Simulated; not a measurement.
# Counting the atoms in a cell of NaF

NaF, cubic, space group F4̄3m (No. 216), with a = 5.090 Å. Cell and atoms were relaxed with PBEsol.

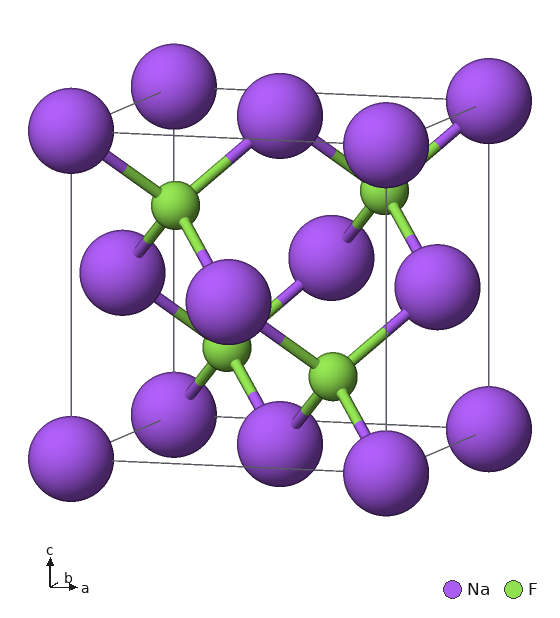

An atom on a face belongs half to this cell, one on an edge a quarter and one at a corner an eighth, since the neighbouring cells share it. That gives:

| element | place | drawn | share of each | atoms |
| --- | --- | --- | --- | --- |
| Na | at a corner | 8 | 1/8 | 1 |
| Na | on a face | 6 | 1/2 | 3 |
| F | inside | 4 | 1 | 4 |

So the cell holds 4 Na and 4 F, which is four formula units of NaF.

Its volume is 131.91 Å³ and the atoms in it weigh 167.95 u, so the density is 167.95 × 1.6605 / 131.91 = 2.11 g/cm³.

The structure was constructed for the calculation and doesn't come from an experiment.

Cost of the run (cell relaxation, PBEsol, NaF, 2 atoms, k-mesh 8×8×8, cutoff 420 eV): 1.9 s of wall time on 4 threads of Intel Xeon Platinum 8488C (Sapphire Rapids), shared host.
